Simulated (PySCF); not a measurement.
CH8O4PSi2 (SMILES C[Si]([SiH3])OP(=O)(O)O) (doublet)

Input

```
{"job": {"kind": "epr"}, "charge": 0, "multiplicity": 2}
Si    -0.744216     0.475738    -0.835214
Si    -1.006695     1.379831     1.320480
C     -0.128939     1.699030    -2.114664
O      0.434470    -0.763165    -0.818088
P      0.865853    -1.916880     0.177372
O      2.187645    -2.528528    -0.036453
O      0.693976    -1.235763     1.640524
O     -0.407105    -2.891349     0.090053
H     -1.740419     0.438975     2.213807
H      0.291372     1.777471     1.953349
H     -1.835022     2.617061     1.145381
H     -0.820871     2.552588    -2.184176
H      0.869800     2.075339    -1.838765
H     -0.058128     1.225981    -3.105815
H      1.559486    -1.128869     2.055925
H     -0.172666    -3.788752     0.358404
```

Command:

```sh
OMP_NUM_THREADS=1 python cluster_run.py task.json out
```

Geometry: PBE0-D3(BJ)/def2-SVP.

Method: PySCF 2.14.0, density-fitted response routines, UKS B3LYP, IGLO-III on C O P Si, pcH-1 on H, non-relativistic, mean-field spin-orbit, GIAO.

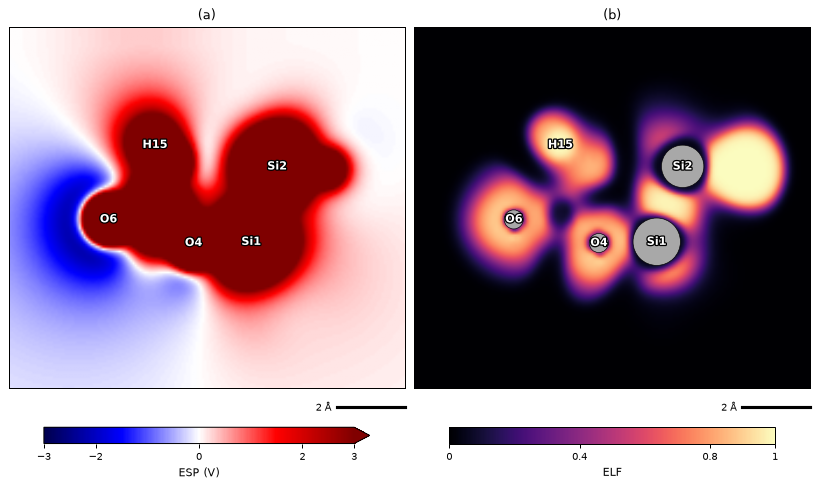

Figure 1. (a) electrostatic potential; (b) electron localisation function on the plane of atoms Si2, Si1 and O4. Grey discs cover the atomic cores in the ELF map.

**Describe what can be read from this map.**

- The plane passes through Si, O and H nuclei.
- Si–O (1.71 Å): the ELF peaks at about 0.85 between the atoms, as expected for a shared but strongly polarised pair.
- Si–Si (2.35 Å): the ELF peaks at about 1 between the atoms (a shared electron pair).
- The ELF also peaks beside O4, O6 and O7, away from the bonds: non-bonding electrons, paired or unpaired.
- In this plane, outside the dense part of the molecule, the potential is most negative (−2.2 V) near O6.

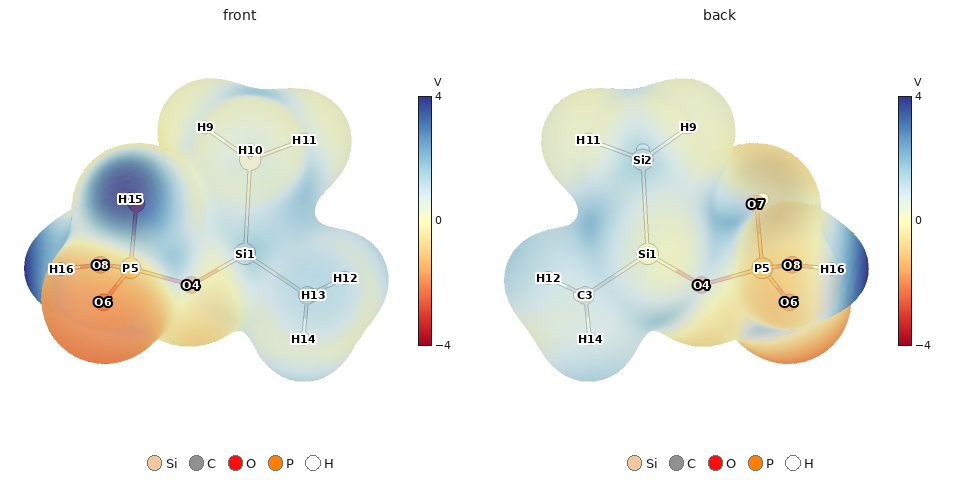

Figure 2. The molecular electrostatic potential painted on the density surface at 0.004 e/bohr³, seen from the front and from behind; red is negative and blue positive.

**Where is the surface potential most negative and most positive?**

The most negative region (about −2.1 V, or −48 kcal/mol for a unit charge) lies over O6, the most positive (about +3.9 V, or +90 kcal/mol for a unit charge) over H15 and H16. O6 is a likely acceptor of a hydrogen bond.

Run time: the PySCF run behind this (16 atoms in its input) took 3.3 min on one thread of Arm Neoverse V1, with a peak memory of 1.5 GiB. The host was shared with other jobs, which can slow a run.
